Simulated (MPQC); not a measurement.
# BHCl2 (SMILES [H]B(Cl)Cl) at SVWN2/6-311G(d,p)

Aim: the vertical ionisation energy of BHCl2 at SVWN2/6-311G**, from 2 runs. 

Program for the calculation: MPQC 2.3.1.

4 further runs of the same task are left out: 4 set aside as unsound or not needed.

## 1. Starting point

The species is BHCl2 (4 atoms), meant as a singlet with charge 0. SMILES: `[H]B(Cl)Cl`. The shape is that of a GFN2-xTB optimisation.

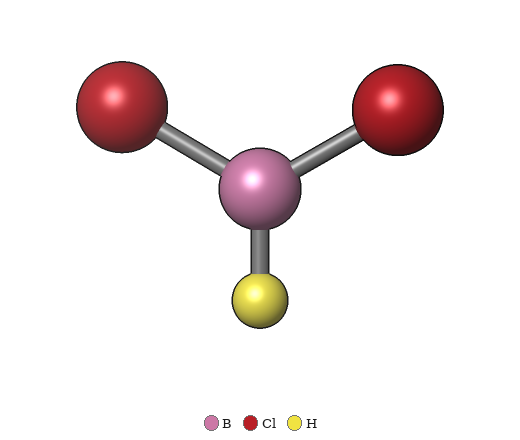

The structure, seen from a chosen angle (boron pink, chlorine red, hydrogen yellow).

## 2. Energy and gradient at SVWN2/6-311G(d,p)

The input, run.in:

```
% emacs should use -*- KeyVal -*- mode
molecule<Molecule>: (
   symmetry = c1
   unit = bohr
   { atoms geometry } = {
      B  [ -0.12712188 -0.21231073 0.00219208 ]
      Cl [ 3.08665975 -0.27544648 0.02377275 ]
      Cl [ -1.68854588 2.59897813 -0.03305131 ]
      H  [ -1.27099200 -2.11122092 0.00708647 ]
   }
)
basis<GaussianBasisSet>: (
   name = "6-311G**"
   molecule = $:molecule
   basisdir = "."
   puream = yes
)
mpqc: (
   checkpoint = no
   savestate = no
   restart = no
   do_energy = yes
   do_gradient = yes
   optimize = no
   mole<CLKS>: (
      molecule = $:molecule
      basis = $:basis
      total_charge = 0
      memory = 1000000000
      print_evals = yes
      print_npa = yes
      maxiter = 60
      functional<StdDenFunctional>: ( name = "SVWN2" )
      guess_wavefunction<CLHF>: (
         molecule = $:molecule
         total_charge = 0
         memory = 1000000000
         value_accuracy = 1e-3
         basis<GaussianBasisSet>: (
            name = "MINI (Huzinaga)"
            molecule = $:molecule
         )
      )
   )
)
```

The basis set 6-311G** is read from a file made from the Basis Set Exchange's data (not shown).

The run is started by

```bash
mpqc run.in > run.out
```

The program printed:

```text
MPQC: Massively Parallel Quantum Chemistry
[...]
      CLSCF::init: total charge = 0
[...]
      nbasis = 24
[...]
      iter     1 energy = -939.3557105084 delta = 5.19370e-01
[...]
  Integrated electron density error = 0.001018881758
  iter     1 energy = -941.8604226605 delta = 1.90075e-01
  Integrated electron density error = -0.000109153072
  iter     2 energy = -942.3934789952 delta = 3.10744e-02
[...]
  Integrated electron density error = -0.000003412099
  iter    14 energy = -942.7022072943 delta = 1.75783e-07
  Integrated electron density error = -0.000003412098
  iter    15 energy = -942.7022072943 delta = 6.84683e-08
  Integrated electron density error = -0.000003412099
  iter    16 energy = -942.7022072943 delta = 5.58522e-08
[...]
  LUMO is    21   A =  -0.107279
  total scf energy = -942.7022072943
[...]
  Integrated electron density error = -0.000003415284
  Total Gradient:
[...]
Value of the MolecularEnergy: -942.7022072943
  Gradient of the MolecularEnergy:
      1    0.0019561581
      2    0.0027035231
      3    0.0001057861
      4   -0.0169995365
      5    0.0015700563
      6   -0.0001710801
      7    0.0092024918
      8   -0.0139981199
      9    0.0001569327
     10    0.0058408866
     11    0.0097245404
     12   -0.0000916387
[...]
        symmetry = c1
[...]
```

It took 45 s on 1 thread of Intel Xeon at 2.50GHz (Skylake/Cascade Lake), shared host; peak memory 0.51 GiB.

## 3. The doublet cation at the same level

The input, job.in:

```
molecule<Molecule>: (
   symmetry = c1
   unit = bohr
   { atoms geometry } = {
      B  [ -0.12712188    -0.21231073     0.00219208 ]
      Cl [ 3.08665975    -0.27544648     0.02377275 ]
      Cl [ -1.68854588     2.59897813    -0.03305131 ]
      H  [ -1.27099200    -2.11122092     0.00708647 ]
   }
)
basis<GaussianBasisSet>: (
   name = "6-311G**"
   molecule = $:molecule
   basisdir = "."
   puream = yes
)
mpqc: (
   checkpoint = no
   savestate = no
   restart = no
   do_energy = yes
   do_gradient = yes
   optimize = no
   mole<UKS>: (
      molecule = $:molecule
      basis = $:basis
      total_charge = 1
      multiplicity = 2
      memory = 1000000000
      print_evals = yes
      print_npa = yes
      maxiter = 60
      functional<StdDenFunctional>: ( name = "SVWN2" )
      guess_wavefunction<UHF>: (
         molecule = $:molecule
         total_charge = 1
         multiplicity = 2
         memory = 1000000000
         value_accuracy = 1e-3
         basis<GaussianBasisSet>: (
            name = "MINI (Huzinaga)"
            molecule = $:molecule
         )
      )
   )
)
```

The basis set 6-311G** is read from a file made from the Basis Set Exchange's data (not shown).

The run is started by

```bash
mpqc job.in > job.out
```

The program printed:

```text
MPQC: Massively Parallel Quantum Chemistry
[...]
      USCF::init: total charge = 1
[...]
      iter     1 energy = -938.7434385530 delta = 5.04804e-01
[...]
  Integrated electron density error = 0.001143273576
  iter     1 energy = -941.3672168519 delta = 1.88881e-01
  Integrated electron density error = 0.000718626367
  iter     2 energy = -942.1974463821 delta = 2.63362e-02
[...]
  Integrated electron density error = -0.000002913852
  iter    31 energy = -942.2814004096 delta = 1.76873e-08
  Integrated electron density error = -0.000002913851
  iter    32 energy = -942.2814004096 delta = 1.43618e-08
  Integrated electron density error = -0.000002913852
  iter    33 energy = -942.2814004096 delta = 1.04762e-08
[...]
  <S^2>      = 0.751023
  total scf energy = -942.2814004096
[...]
  Integrated electron density error = -0.000002915776
  Total Gradient:
[...]
Value of the MolecularEnergy: -942.2814004096
  Gradient of the MolecularEnergy:
      1   -0.0331728989
      2   -0.0554931941
      3    0.0002582505
      4   -0.0038346055
      5    0.0212209809
      6   -0.0002327549
      7    0.0204385113
      8    0.0067880818
      9    0.0000724108
     10    0.0165689931
     11    0.0274841313
     12   -0.0000979064
[...]
        symmetry = c1
[...]
        nbasis = 76
[...]
      nalpha = 20
      nbeta = 19
[...]
```

Wall time 1.7 min (1 thread of Intel Xeon at 2.50GHz (Skylake/Cascade Lake), shared host); peak memory 0.51 GiB.

## 4. Outcome

Level: SVWN2/6-311G**.

| quantity | value |
| --- | --- |
| singlet BHCl2: total energy | -942.70221 Eh |
| singlet BHCl2: HOMO energy | -8.04 eV |
| singlet BHCl2: LUMO energy | -2.92 eV |
| singlet BHCl2: HOMO–LUMO gap | 5.12 eV |
| singlet BHCl2: largest force on an atom | 0.878 eV/Å |
| doublet cation: total energy | -942.28140 Eh |
| doublet cation: ⟨S²⟩ | 0.751 |
| doublet cation: largest force on an atom | 3.325 eV/Å |
| vertical ionisation energy (to the doublet cation) | 11.451 eV |

In words: The vertical ionisation energy comes to 11.45 eV (1105 kJ/mol). The largest force (singlet BHCl2) is 0.88 eV/Å: the shape isn't a stationary point for this species at this level. −ε(HOMO) before ionisation, 8.04 eV, is 3.41 eV below this ionisation energy.
